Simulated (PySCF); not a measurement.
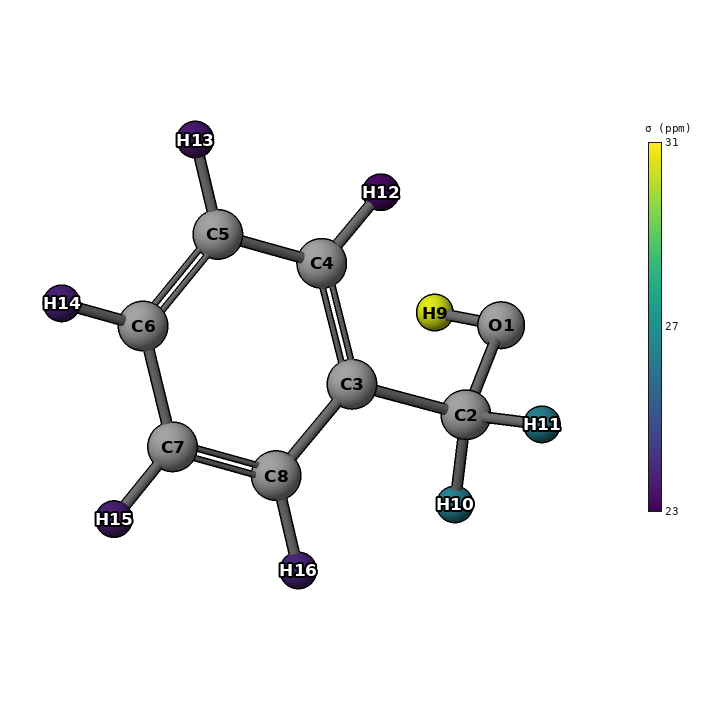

Atoms are coloured by their isotropic NMR shieldings (H only, the others grey). The geometry was computed by an optimisation with PBE0-D3(BJ)/def2-SVP. No frequency run is at hand to confirm it as a minimum. Properties computed with GIAO PBE0/pcSseg-1 NMR shielding, non-relativistic, IEF-PCM chloroform (PySCF 2.14.0).

Which H atom is the most shielded (lowest chemical shift)?

Answer. H9 (30.53 ppm).

Which H atom is the least shielded (highest chemical shift)?

Answer. H12 (23.28 ppm).

How wide is the range of H shifts?

Answer. 7.25 ppm.

Give the isotropic NMR shieldings of the H atoms atom by atom.

| atom | σ (ppm) |
| --- | --- |
| H9 | 30.53 |
| H10 | 26.48 |
| H11 | 26.38 |
| H12 | 23.28 |
| H13 | 23.56 |
| H14 | 23.74 |
| H15 | 23.69 |
| H16 | 23.89 |

Timing: the PBE0/pcSseg-1 NMR shielding run behind this (16 atoms in its input) needed 16 s (wall time) on one thread of Intel Xeon 6975P-C, with a peak memory of 0.95 GiB. The host was shared, so the time is rough.
